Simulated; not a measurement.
# C₃HFK (doublet): what the fields show

Input file:

```
crystal:
  periodic: [false, false, false]
  atoms:
    - {symbol: C, position_ang: [-3.502975, -0.986748, 0.741898]}
    - {symbol: C, position_ang: [-2.270498, -0.941455, 0.411083]}
    - {symbol: C, position_ang: [-0.937254, -0.703619, 0.276586]}
    - {symbol: F, position_ang: [-0.370342, 0.216890, 1.189893]}
    - {symbol: K, position_ang: [-2.649121, 0.788646, 2.576950]}
    - {symbol: H, position_ang: [-0.177306, -1.082910, -0.405918]}
basis:
  gaussian: {orbitals: def2-TZVPD}
output: {forces: true, orbitals: {seedname: orbitals}}
hamiltonian: {xc: pbe0}
magnetization: {spin_polarized: true, initial_magnetization: 1}
```

Run with:

```sh
dft run input.yaml --threads 2 --pin off --max-ram 4350MiB --events-out events.jsonl --progress --plain --runs-dir runs
```

Geometry: r2SCAN-D4/def2-SVP.

All numbers below come from isolated molecule in a Gaussian basis; Kohn-Sham density functional theory, functional PBE0.

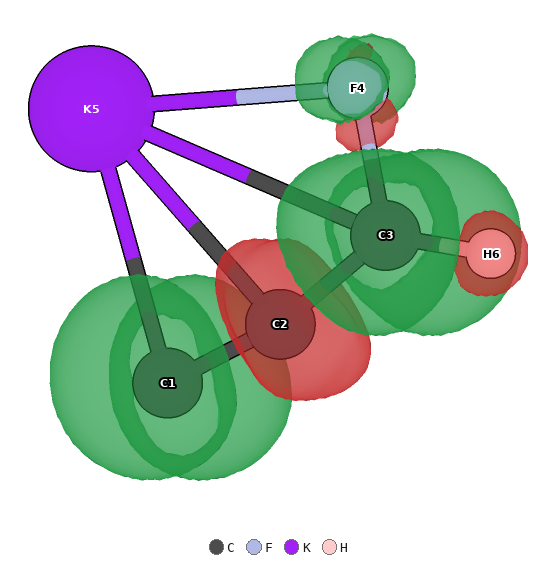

Figure 1. Isosurfaces of the spin density at +0.02 (green) and −0.02 e/Å³ (red), seen at a tilt.

**Describe the spin distribution.**

The unpaired spin (1 electron) lies mostly on C3 (about 0.5) and C1 (about 0.4), in electrons by Hirshfeld's partition.

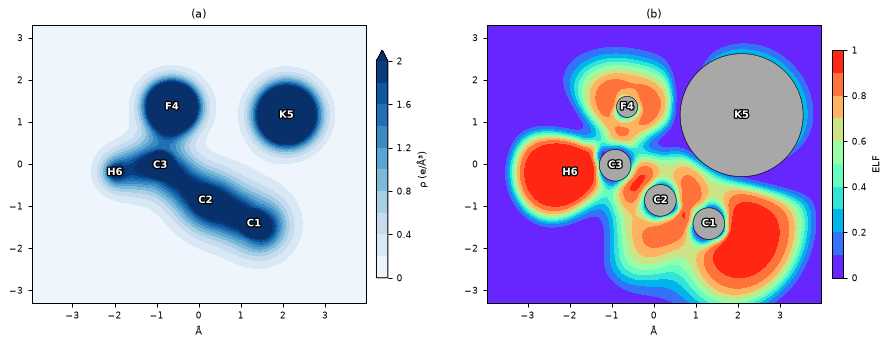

Figure 2. (a) total electron density; (b) ELF on the molecular plane. Grey discs cover the atomic cores in the ELF map.

**What does the map show?**

The plane passes through C, F, K and H nuclei. C–C (1.28 Å): the density is about 2.6 e/Å³ at the midpoint; the ELF peaks at about 0.90 between the atoms (a short, multiple covalent bond). C–F (1.42 Å): the density is about 1.9 e/Å³ at the midpoint, with its minimum of 1.5 e/Å³ about 0.5 Å from C; the ELF peaks at about 0.80 between the atoms; a polar covalent bond. C–K (2.69 Å): ρ is about 0.15 e/Å³ halfway; the ELF peaks at about 0.65 in the valence shell of C, 0.8 Å from its nucleus, and is about 0.05 at the midpoint. K–F (2.73 Å): ρ is about 0.09 e/Å³ halfway; the ELF is about 0 at the midpoint (an ionic contact with no shared pair). C–H (1.09 Å): ρ is about 2.1 e/Å³ halfway; the ELF climbs to about 1 towards the hydrogen, as it does in any bond to H (a covalent bond by its length).

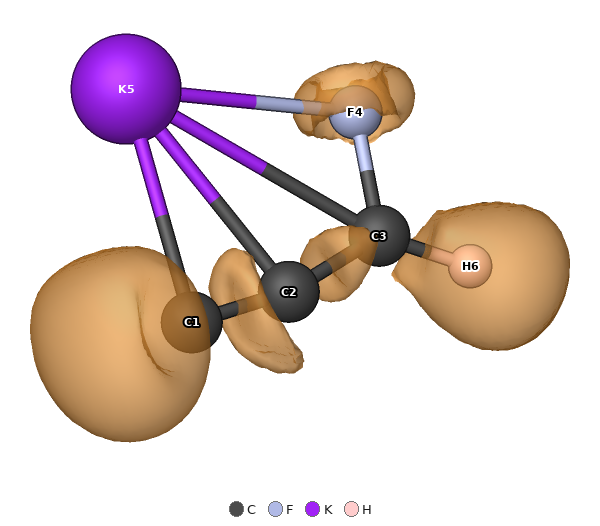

Figure 3. Isosurface of the electron localisation function at 0.85 (orange), seen at a tilt. Core shells and regions of very low density are left out.

**Identify the bonds, lone pairs and shells in this picture.**

At this value the surface marks out two regions between bonded C–C atoms (shared pairs), one region around a hydrogen nucleus, one lobe on C, pointing away from the bonds (non-bonding electrons) and one region wrapped around F (its valence shell).

Run time: the run behind this (6 atoms in its input) needed 9 s on 2 threads of Intel Xeon at 2.7 GHz. The host was shared with other jobs. The program was a development build.
